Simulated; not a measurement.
# Run report: InH2OF, nudged elastic band

InH2OF, SMILES [OH][InH][F], computed with RKS r2SCAN-D4/def2-SVP.

It belongs to a series of runs on one base structure; here: band between the two ends.

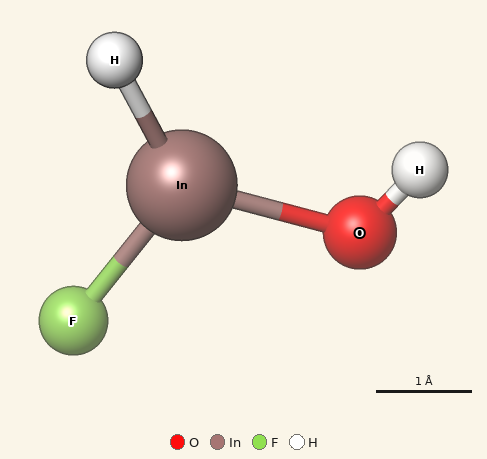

Fig. 1: The structure as given in the input (ball-and-stick view, seen at a tilt). Sticks mark near contacts.

Input file
```yaml
crystal:
  periodic: [false, false, false]
  atoms:
    - { symbol: O, position_ang: [-1.298983, -0.357668, -0.585055] }
    - { symbol: In, position_ang: [0.481417, 0.041759, 0.211204] }
    - { symbol: F, position_ang: [1.199389, -1.661013, 0.856599] }
    - { symbol: H, position_ang: [-1.724051, 0.439568, -0.931476] }
    - { symbol: H, position_ang: [1.392027, 1.463754, 0.407328] }
basis:
  gaussian: { orbitals: def2-SVP }
hamiltonian:
  xc: r2scan
  dispersion: d4
neb:
  order_check: false
  images: 7
  f_tol: 0.03
  max_iterations: 53
  initial_path: idpp
  final_atoms:
    - { symbol: O, position_ang: [-1.26938249, 0.34231621, -0.69280716] }
    - { symbol: In, position_ang: [0.51247828, 0.26172956, 0.18820755] }
    - { symbol: F, position_ang: [0.83342564, -1.618148, 0.6709102] }
    - { symbol: H, position_ang: [-1.65681478, -0.54527036, -0.72718926] }
    - { symbol: H, position_ang: [1.63009235, 1.4857726, 0.51947867] }
```

Command:
```bash
dft run input.yaml --threads 1 --pin off --max-ram 2048MiB --backend cpu --events-out ev --progress --plain --runs-dir out
```

Output
```
Engine: dft, x86_64-unknown-linux-gnu
Functional definition: r2SCAN
  parameter k0 = 0.174
  parameter k1 = 0.065
  parameter a1 = 4.9479
  exchange = r2scan_x(k0 = k0, k1 = k1, a1 = a1)
  correlation = r2scan_c
723 factors; their error is unknown
mean field evaluation 1: about -9958.1416 eV, gradient 6.8e1 eV
mean field evaluation 2: about -9860.3640 eV, gradient 1.9e2 eV
mean field evaluation 4: about -9965.5180 eV, gradient 2.6e1 eV
mean field evaluation 8: about -9966.7406 eV, gradient 8.0e-2 eV
mean field evaluation 16: about -9966.7278 eV, gradient 1.5e-5 eV
mean field -9966.72784101 eV, -366.2704924662 hartree, gradient 1.5e-5 eV, S^2 0.000000; 0 other end points of the search recorded, 0 dependent functions left out
the calculation of the forces begins
reference -9966.72785667 eV, -366.2704930418 hartree; 20, 20 occupied and 44, 44 virtual orbitals, 723 factors
723 factors; their error is unknown
mean field evaluation 32: about -9966.8092 eV, gradient 1.5e-5 eV
mean field -9966.80919884 eV, -366.2734823114 hartree, gradient 1.5e-5 eV, S^2 0.000000; 0 other end points of the search recorded, 0 dependent functions left out
[... from here on the field's lines of each further geometry are left out, up to the last ...]
NEB iter   1: max|band force component| = 1.687e0 eV/Å  barrier→ = 0.3934 eV  barrier← = 0.4747 eV  Δτ_max = 0.0689 Å  (234 SCF iters)
NEB iter   2: max|band force component| = 4.647e-1 eV/Å  barrier→ = 0.3406 eV  barrier← = 0.4219 eV  CI = image 4  Δτ_max = 0.1596 Å  (194 SCF iters)
NEB iter   3: max|band force component| = 5.443e-1 eV/Å  barrier→ = 0.3132 eV  barrier← = 0.3946 eV  CI = image 4  Δτ_max = 0.0841 Å  (205 SCF iters)
NEB iter   4: max|band force component| = 7.248e-1 eV/Å  barrier→ = 0.2547 eV  barrier← = 0.3360 eV  CI = image 4  Δτ_max = 0.0877 Å  (195 SCF iters)
NEB iter   5: max|band force component| = 5.164e-1 eV/Å  barrier→ = 0.1786 eV  barrier← = 0.2600 eV  CI = image 4  Δτ_max = 0.0855 Å  (196 SCF iters)
NEB iter   6: max|band force component| = 3.035e-1 eV/Å  barrier→ = 0.1280 eV  barrier← = 0.2094 eV  CI = image 4  Δτ_max = 0.0528 Å  (192 SCF iters)
NEB iter   7: max|band force component| = 2.317e-1 eV/Å  barrier→ = 0.1099 eV  barrier← = 0.1913 eV  CI = image 4  Δτ_max = 0.0485 Å  (192 SCF iters)
NEB iter   8: max|band force component| = 1.256e-1 eV/Å  barrier→ = 0.1089 eV  barrier← = 0.1902 eV  CI = image 4  Δτ_max = 0.0783 Å  (190 SCF iters)
NEB iter   9: max|band force component| = 6.935e-2 eV/Å  barrier→ = 0.1123 eV  barrier← = 0.1936 eV  CI = image 4  Δτ_max = 0.0137 Å  (192 SCF iters)
NEB iter  10: max|band force component| = 4.582e-2 eV/Å  barrier→ = 0.1122 eV  barrier← = 0.1936 eV  CI = image 4  Δτ_max = 0.0059 Å  (187 SCF iters)
the calculation of the forces begins
reference -9966.78163091 eV, -366.2724692086 hartree; 20, 20 occupied and 44, 44 virtual orbitals, 723 factors
723 factors; their error is unknown
mean field evaluation 736: about -9966.6283 eV, gradient 7.4e-2 eV
mean field -9966.61565114 eV, -366.2663695646 hartree, gradient 6.5e-6 eV, S^2 0.000000; 1 other end points of the search recorded, 0 dependent functions left out
the calculation of the forces begins
reference -9966.61566738 eV, -366.2663701614 hartree; 20, 20 occupied and 44, 44 virtual orbitals, 723 factors
NEB iter  11: max|band force component| = 8.157e-3 eV/Å  barrier→ = 0.1122 eV  barrier← = 0.1936 eV  CI = image 4  Δτ_max = 0.0000 Å  (351 SCF iters)
```

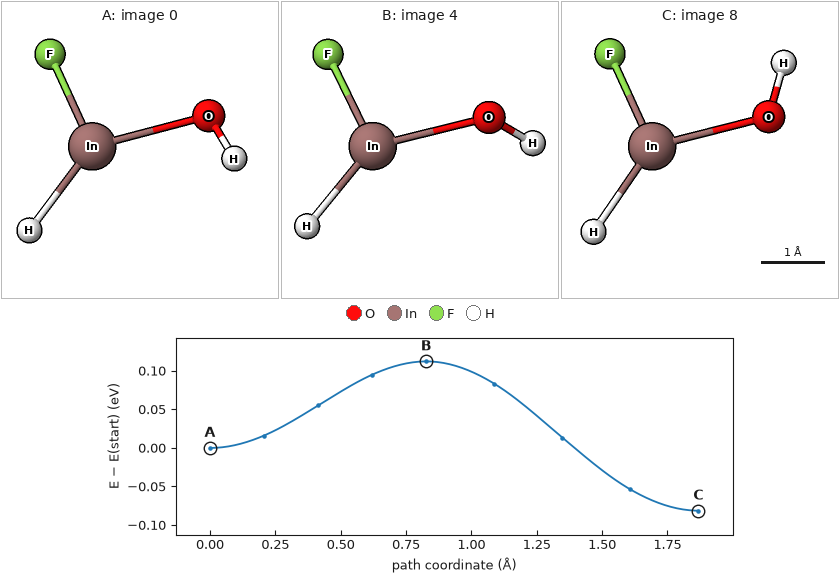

Fig. 2: Images of the last band (counted from 0; ball-and-stick, seen at a tilt) above the energy along the path; the line is a cubic interpolation that uses the forces. The highest image is number 4, 0.112 eV above the start and 0.194 eV above the end (the climbing image); the end lies 0.081 eV below the start. The path is 1.87 Å long. The band converged in 11 iterations.

```
Total energy: -9966.62952929 eV, -366.2668795772 hartree
Atom 0 at    -1.459440     0.073853    -0.190462 Å, force    -0.005277    -0.000225    -0.000757 eV/Å
Atom 1 at     0.489656     0.109492     0.224943 Å, force     0.004968    -0.002403    -0.001100 eV/Å
Atom 2 at     1.093283    -1.715316     0.632616 Å, force    -0.001217     0.002741    -0.000189 eV/Å
Atom 3 at    -1.670075     0.073618    -1.133905 Å, force     0.001737    -0.000034     0.001326 eV/Å
Atom 4 at     1.596374     1.384754     0.425409 Å, force    -0.000211    -0.000079     0.000719 eV/Å
Dipole moment:     0.105371     0.575434    -0.354430 e Å
this run last wrote the band of iteration 11 to [file]
```

The last band as extended XYZ (Å, eV, eV/Å)
```
5
Properties=species:S:1:pos:R:3:forces:R:3 image=0 energy=-9966.74171
O    -1.2990   -0.3577   -0.5851    0.0110   0.0067   0.0036
In    0.4814    0.0418    0.2112   -0.0023  -0.0130   0.0019
F     1.1994   -1.6610    0.8566   -0.0013  -0.0011  -0.0005
H    -1.7241    0.4396   -0.9315   -0.0119  -0.0018  -0.0052
H     1.3920    1.4638    0.4073    0.0045   0.0091   0.0002
5
Properties=species:S:1:pos:R:3:forces:R:3 image=1 energy=-9966.72565
O    -1.3547   -0.3199   -0.4474    0.0321  -0.0544  -0.0744
In    0.4781    0.0696    0.2205    0.0032  -0.0182  -0.0063
F     1.2073   -1.6599    0.7788    0.0054   0.0003   0.0396
H    -1.7112    0.3734   -1.0194   -0.0210   0.0714   0.0639
H     1.4303    1.4632    0.4261   -0.0196   0.0009  -0.0228
5
Properties=species:S:1:pos:R:3:forces:R:3 image=2 energy=-9966.68666
O    -1.4078   -0.2289   -0.3207    0.0322  -0.1145  -0.0726
In    0.4798    0.0888    0.2227    0.0019  -0.0188  -0.0062
F     1.1913   -1.6710    0.7109    0.0128   0.0022   0.0549
H    -1.6951    0.2900   -1.0836   -0.0256   0.1309   0.0573
H     1.4816    1.4474    0.4292   -0.0213   0.0002  -0.0336
5
Properties=species:S:1:pos:R:3:forces:R:3 image=3 energy=-9966.64668
O    -1.4456   -0.0886   -0.2279    0.0062  -0.0964  -0.0289
In    0.4851    0.1005    0.2222    0.0002  -0.0104  -0.0038
F     1.1480   -1.6920    0.6673    0.0127   0.0035   0.0387
H    -1.6801    0.1887   -1.1235   -0.0077   0.1047   0.0199
H     1.5425    1.4178    0.4205   -0.0114  -0.0014  -0.0259
5
Properties=species:S:1:pos:R:3:forces:R:3 image=4 energy=-9966.62951
O    -1.4594    0.0739   -0.1905   -0.0053  -0.0002  -0.0008
In    0.4897    0.1095    0.2249    0.0050  -0.0024  -0.0011
F     1.0933   -1.7153    0.6326   -0.0012   0.0027  -0.0002
H    -1.6701    0.0736   -1.1339    0.0017   0.0000   0.0013
H     1.5964    1.3848    0.4254   -0.0002  -0.0001   0.0007
5
Properties=species:S:1:pos:R:3:forces:R:3 image=5 energy=-9966.65852
O    -1.4353    0.2686   -0.2274    0.0185   0.1320  -0.0270
In    0.4991    0.1204    0.2297    0.0021   0.0181  -0.0021
F     1.0183   -1.7399    0.5999   -0.0247  -0.0058  -0.0496
H    -1.6770   -0.0772   -1.0966   -0.0056  -0.1461   0.0375
H     1.6447    1.3545    0.4530    0.0097   0.0019   0.0412
5
Properties=species:S:1:pos:R:3:forces:R:3 image=6 energy=-9966.72825
O    -1.3816    0.4143   -0.3334    0.0610   0.1345  -0.1058
In    0.5079    0.1368    0.2328    0.0027   0.0313  -0.0006
F     0.9394   -1.7542    0.5607   -0.0465  -0.0033  -0.0695
H    -1.6934   -0.2047   -1.0070   -0.0275  -0.1698   0.1153
H     1.6775    1.3341    0.5055    0.0103   0.0073   0.0606
5
Properties=species:S:1:pos:R:3:forces:R:3 image=7 energy=-9966.79548
O    -1.3180    0.4865   -0.4680    0.0458   0.0453  -0.0982
In    0.5188    0.1644    0.2270    0.0075   0.0261  -0.0075
F     0.8600   -1.7537    0.5003   -0.0450   0.0066  -0.0494
H    -1.7097   -0.2974   -0.8779   -0.0167  -0.0854   0.1084
H     1.6987    1.3265    0.5772    0.0083   0.0075   0.0467
5
Properties=species:S:1:pos:R:3:forces:R:3 image=8 energy=-9966.82308
O    -1.2949    0.2448   -0.6885    0.0018  -0.0006   0.0010
In    0.4968    0.2970    0.1746   -0.0010   0.0029  -0.0009
F     0.9347   -1.5453    0.7076   -0.0018  -0.0022  -0.0005
H    -1.6285   -0.6650   -0.6930    0.0001  -0.0013   0.0003
H     1.5418    1.5949    0.4580    0.0008   0.0013   0.0001
```

Key numbers

| quantity | value |
| --- | --- |
| outcome | converged |
| highest image above the start | 0.112 eV |
| highest image above the end | 0.194 eV |
| hardware | 1 thread of an x86-64 CPU, shared host |
| wall time | 3.7 min |
| peak memory | 0.14 GiB |

Notes

Whether the highest image is a saddle point, and of what order, was not checked.
